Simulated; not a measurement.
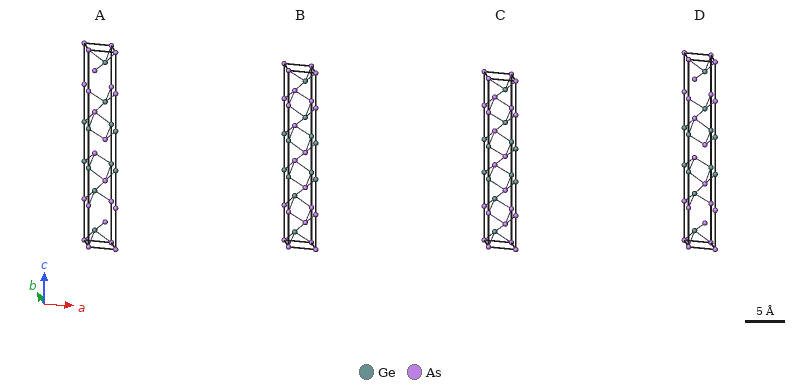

4 geometries from one relaxation of crystalline Ge2As3 (a generated structure, set up in R-3m) (coarse preliminary run), in shuffled order. Style: ball-and-stick. Shown: the conventional cell (3 times the calculation's cell), from a free direction. Lengths and directions refer to the drawn axes.

Computed with DFT PBE, scalar-relativistic, plane waves, PAW. Set-up: plane-wave cutoff 420 eV; k-point mesh 6 × 6 × 6; occupations gaussian; smearing width 0.1 eV; no spin polarisation; cell and atoms relaxed; force threshold 0.04 eV/Å; at most 70 steps.

Q: Put them in the order of the run, from the start to the converged end.

A: A, D, C, B. They are steps 0, 1, 3, 9, at +0.577 eV per cell of the calculation, +0.295 eV per cell of the calculation, +0.101 eV per cell of the calculation relative to the last. The largest moves relative to the cell, 0.27 Å, are those of As atoms. By element the largest moves are As 0.27 Å, Ge 0.06 Å. The drawn cell changes as follows: a = b 3.827 → 3.844 Å (+0.4 %), c 26.612 → 23.835 Å (−10.4 %); the volume changes by −9.7 %. Among the contacts that change: As–As 3.175 → 2.680 Å, As–Ge 2.834 → 2.694 Å, As–Ge 2.683 → 2.792 Å. Among the angles between lasting bonds that change: Ge–As–Ge 85.0° → 91.0°, Ge–As–Ge 95.0° → 89.0°, As–Ge–As 85.0° → 91.0°. The space group stays R-3m (No. 166). After 8 accepted moves (9 points after the start) the energy has fallen by 0.577 eV per cell of the calculation. Largest force component: 0.27 eV/Å at the start, 0.036 eV/Å at the end. The pressure goes from −5.83 to 0.09 GPa. The SCF was repeated once at an unchanged geometry on a basis and grid sized afresh for the cell, which shifted the energy by 1.5 meV per cell of the calculation at most.

Run time: the PBE cell relaxation behind this (5 atoms in its input) took 46 s of wall time on one thread of Intel Xeon 6975P-C (Granite Rapids), with a peak memory of 0.51 GiB. The command was `dft run input.yaml --threads 1 --pin off --max-ram 2560MiB --backend cpu --events-out ev --progress --plain --runs-dir out`. The host was shared, and the program was a development build.
